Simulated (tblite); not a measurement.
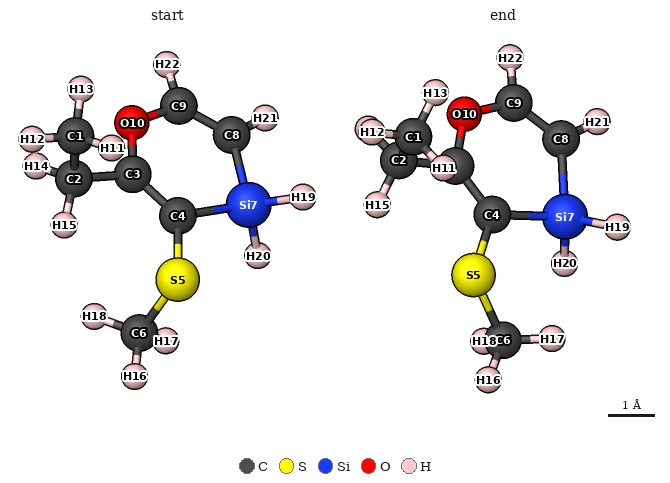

The structure of C₇H₁₂OSSi before (left) and after (right) a relaxation, at one scale.

A ball-and-stick model, seen from a free direction.

Theory: GFN2-xTB geometry optimisation, gas phase (tblite). 

> Describe what moved and what it gained.

The energy falls by 0.338 eV in 134 geometry steps. The largest moves after the best rigid fit, 1.48 Å, are those of H17 and H18. By element the largest moves are H 1.48 Å, S 0.88 Å, C 0.65 Å, Si 0.51 Å, O 0.20 Å. Near-neighbour distances that change, for instance: C4–S5 1.731 → 1.774 Å, C9–O10 1.383 → 1.344 Å, C3–O10 1.396 → 1.365 Å, Si7–C8 1.827 → 1.858 Å. Bond angles that change, for instance: C3–C4–S5 125.2° → 117.3°, S5–C4–Si7 115.0° → 120.1°, C9–C8–H21 121.6° → 117.4°. Among other motions, torsion angles change about C4–S5 by about 60°.

Cost: the GFN2-xTB geometry optimisation behind this (22 atoms in its input) needed 1.4 s of wall time on one thread of Intel Xeon 6975P-C, with a peak memory of 0.18 GiB. The host was shared with other jobs.
